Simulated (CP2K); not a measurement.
**[AlF4]− (fluoroaluminate) at AM1**

Aim: the vertical ionisation energy of [AlF4]− (fluoroaluminate) at AM1, from 2 runs. 

Program for the calculation: CP2K 2026.2.

## 1. The structure to begin with

[AlF4]− has 5 atoms, charge -1, and is taken as a singlet. SMILES: `[F][Al-]([F])([F])[F]`. Geometry: relaxed at PBE0-D4/def2-TZVPD.

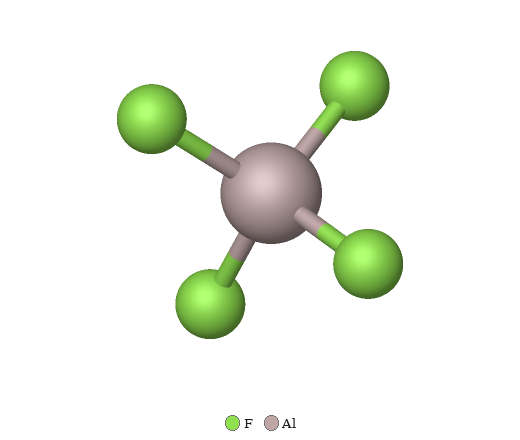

The structure, seen from a chosen angle (fluorine green, aluminium light grey).

## 2. A single-point energy at AM1

File run.inp:

```
&GLOBAL
  PROJECT run
  RUN_TYPE ENERGY
  PRINT_LEVEL MEDIUM
&END GLOBAL
&FORCE_EVAL
  METHOD Quickstep
  &DFT
    CHARGE -1
    MULTIPLICITY 1
    &QS
      METHOD AM1
      EPS_DEFAULT 1.0E-10
      &SE
        &COULOMB
          CUTOFF [angstrom] 50
          RC_RANGE [angstrom] 0
        &END COULOMB
        &EXCHANGE
          CUTOFF [angstrom] 50
          RC_RANGE [angstrom] 0
        &END EXCHANGE
      &END SE
    &END QS
    &POISSON
      PERIODIC NONE
      POISSON_SOLVER ANALYTIC
    &END POISSON
    &SCF
      SCF_GUESS ATOMIC
      EPS_SCF 1.0E-06
      MAX_SCF 100
      ADDED_MOS 4
      &DIAGONALIZATION
        ALGORITHM STANDARD
      &END DIAGONALIZATION
      &MIXING
        METHOD DIRECT_P_MIXING
        ALPHA 0.4
      &END MIXING
    &END SCF
    &PRINT
      &MOMENTS
        PERIODIC F
        REFERENCE COM
        MAX_MOMENT 1
      &END MOMENTS
      &MO ON
        ENERGIES T
        OCCUPATION_NUMBERS T
        NDIGITS 6
        &EACH
          QS_SCF 0
        &END EACH
        ADD_LAST NUMERIC
      &END MO
      &HIRSHFELD OFF
      &END HIRSHFELD
    &END PRINT
  &END DFT
  &SUBSYS
    &CELL
      ABC [angstrom] 12.8 12.4 12.5
      PERIODIC NONE
    &END CELL
    &COORD
      F     -0.101500    -0.294000     1.660000
      Al     0.000000     0.000000     0.000000
      F     -1.343000     0.895800    -0.496200
      F      0.034500    -1.469900    -0.831000
      F      1.409900     0.868100    -0.332800
    &END COORD
    &TOPOLOGY
      &CENTER_COORDINATES
      &END CENTER_COORDINATES
    &END TOPOLOGY
  &END SUBSYS
&END FORCE_EVAL
```

Launch:

```console
$ OMP_NUM_THREADS=1 cp2k.psmp -i run.inp -o run.out
```

The program printed:

```text
CP2K| version string:                                       CP2K version 2026.2
[...]
 GLOBAL| Method name                                                        CP2K
[...]
 GLOBAL| Run type                                                         ENERGY
[...]
                             - Atoms:                                          5
[...]
                             - Spherical basis functions:                     20
[...]
 Number of electrons:                                                         32
[...]
     1 P_Mix/Diag. 0.40E+00    0.0     0.49697724       -70.0044983601 -7.00E+01
[...]
    14 DIIS/Diag.  0.30E-06    0.0     0.00000056       -73.5130855806 -1.57E-11
  *** SCF run converged in    14 steps ***
  Core-core repulsion energy [eV]:                           2053.74292045834090
  Core Hamiltonian energy [eV]:                             -3479.03824175090540
  Two-electron integral energy [eV]:                        -1150.19493784226529
  Electronic energy [eV]:                                   -4054.13571067203793
  Total energy [eV]:                                        -2000.39279021369725
  Atomic reference energy [eV]:                              1982.30675082960852
  Heat of formation [kcal/mol]:                              -417.07400935108006
[...]
 SE_DIPOLE| Moment [Debye]         -0.00024679      -0.00004304       0.00001104
 SE_DIPOLE| Derivative [a.u.]       0.00000000       0.00000000       0.00000000
 ENERGY| Total FORCE_EVAL ( QS ) energy [hartree]            -73.513085580604297
[...]
```

Wall time 1.8 s (1 thread of Intel Xeon at 2.50GHz (Skylake/Cascade Lake), shared host); peak memory 0.18 GiB.

## 3. Doublet neutral AlF4 at the same level

File gas.inp:

```
&GLOBAL
  PROJECT_NAME gas
  RUN_TYPE ENERGY
  PRINT_LEVEL MEDIUM
&END GLOBAL

&FORCE_EVAL
  METHOD QUICKSTEP
  &DFT
    CHARGE 0
    MULTIPLICITY 2
    UKS T
    &QS
      METHOD AM1
      EPS_DEFAULT 1.0E-10
      &SE
        &COULOMB
          CUTOFF [angstrom] 50
          RC_RANGE [angstrom] 0
        &END COULOMB
        &EXCHANGE
          CUTOFF [angstrom] 50
          RC_RANGE [angstrom] 0
        &END EXCHANGE
      &END SE
    &END QS
    &POISSON
      PERIODIC NONE
      POISSON_SOLVER ANALYTIC
    &END POISSON
    &SCF
      SCF_GUESS ATOMIC
      EPS_SCF 1.0E-06
      MAX_SCF 40
      &OT ON
        MINIMIZER CG
        PRECONDITIONER FULL_SINGLE_INVERSE
      &END OT
      &OUTER_SCF
        EPS_SCF 1.0E-06
        MAX_SCF 10
      &END OUTER_SCF
    &END SCF
    &PRINT
      &MOMENTS
        PERIODIC F
        REFERENCE COM
        MAX_MOMENT 1
      &END MOMENTS
      &MO_CUBES
        NLUMO 3
        NHOMO -1
        WRITE_CUBE F
      &END MO_CUBES
      &HIRSHFELD OFF
      &END HIRSHFELD
    &END PRINT
  &END DFT
  &SUBSYS
    &CELL
      ABC [angstrom] 12.8 12.4 12.5
      PERIODIC NONE
    &END CELL
    &COORD
      F     -0.101500    -0.294000     1.660000
      Al     0.000000     0.000000     0.000000
      F     -1.343000     0.895800    -0.496200
      F      0.034500    -1.469900    -0.831000
      F      1.409900     0.868100    -0.332800
    &END COORD
    &TOPOLOGY
      &CENTER_COORDINATES
      &END CENTER_COORDINATES
    &END TOPOLOGY
  &END SUBSYS
&END FORCE_EVAL
```

Launch:

```console
$ OMP_NUM_THREADS=1 cp2k.psmp -i gas.inp -o gas.out
```

The program printed:

```text
CP2K| version string:                                       CP2K version 2026.2
[...]
 GLOBAL| Method name                                                        CP2K
[...]
 GLOBAL| Run type                                                         ENERGY
[...]
                             - Atoms:                                          5
[...]
                             - Spherical basis functions:                     20
[...]
 Number of electrons:                                                         16
[...]
     1 OT CG       0.80E-01    0.1     0.19443009       -69.5409000602 -6.95E+01
[...]
    29 OT CG       0.32E+00    0.0     0.00000078       -73.2699258185 -4.16E-10
  *** SCF run converged in    29 steps ***
  Core-core repulsion energy [eV]:                           2053.74292045834090
  Core Hamiltonian energy [eV]:                             -3377.71627732023398
  Two-electron integral energy [eV]:                        -1339.60543945282416
  Electronic energy [eV]:                                   -4047.51899704664629
  Total energy [eV]:                                        -1993.77607658830539
  Atomic reference energy [eV]:                              1982.30675082960852
  Heat of formation [kcal/mol]:                              -264.48895621347037
[...]
 SE_DIPOLE| Moment [Debye]         -4.51152972      -2.60379522       1.15886867
 SE_DIPOLE| Derivative [a.u.]       0.00000000       0.00000000       0.00000000
 *** WARNING in qs_scf_post_se.F:140 :: Printing of MO cube files not ***
 *** implemented for Semi-Empirical method.                           ***
 ENERGY| Total FORCE_EVAL ( QS ) energy [hartree]            -73.269925818488872
[...]
```

It took 6.9 s on 1 thread of Intel Xeon at 2.50GHz (Skylake/Cascade Lake), shared host; peak memory 0.18 GiB.

## 4. Results

At AM1:

| quantity | value |
| --- | --- |
| singlet [AlF4]−: total energy | -73.51309 Eh |
| singlet [AlF4]−: HOMO energy | -7.24 eV |
| singlet [AlF4]−: LUMO energy | 7.65 eV |
| singlet [AlF4]−: HOMO–LUMO gap | 14.89 eV |
| singlet [AlF4]−: heat of formation | -417.1 kcal/mol |
| doublet neutral AlF4: total energy | -73.26993 Eh |
| doublet neutral AlF4: dipole moment | 5.34 D |
| doublet neutral AlF4: heat of formation | -264.5 kcal/mol |
| vertical ionisation energy (to the doublet neutral) | 6.617 eV |

In words: The vertical ionisation energy comes to 6.62 eV (153 kcal/mol). Mulliken charges (singlet [AlF4]−) run from -0.49 on F3 to +0.94 on Al2.
